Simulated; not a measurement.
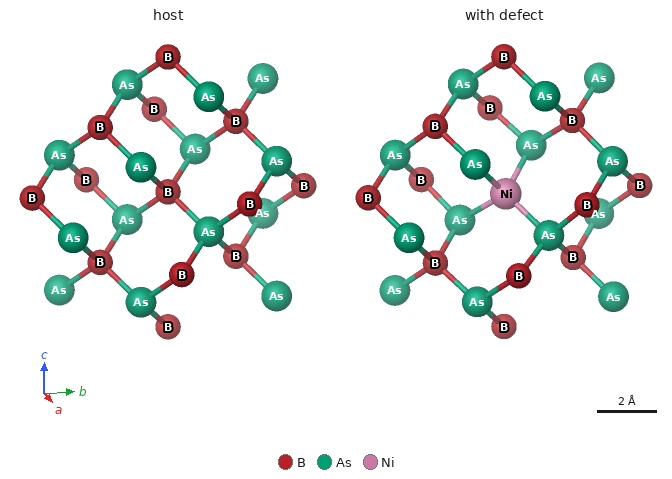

Left: perfect BAs. Right: the same region with one point defect, after relaxing the atoms in a supercell of 64 sites. A ball-and-stick model of the atoms within 5.4 Å of one point, in a slice 4.2 Å thick across the line of sight, seen slightly off an axis.

All numbers below come from DFT, PBEsol, PAW, plane waves. Settings: plane-wave cutoff 420 eV; k-point mesh 1 × 1 × 1; mesh shifted by (0.25, 0.25, 0.25); collinear spin. Fermi-Dirac smearing of 0.01 eV. The axes drawn are those of the host's conventional cell.

Q: Which defect is it?

A: A boron atom is replaced by nickel.

The charge state of the cell is 0.

Q: What does the relaxation do around it?

A: In the host the B atom has 4 As at 2.06 Å; the Ni atom ends with 4 As at 2.18 to 2.21 Å. Of the host's atoms, an arsenic atom moves furthest from its site, by 0.20 Å. The Ni atom itself moves 0.09 Å from where it was put. The cell's net moment is 1.00 μB.

The PBEsol relaxation behind this (64 atoms in its input) took 11 s of wall time on one NVIDIA GB300 GPU, with 8 threads of Arm Neoverse V2. The machine was shared, so the time is rough. The program was a development build.
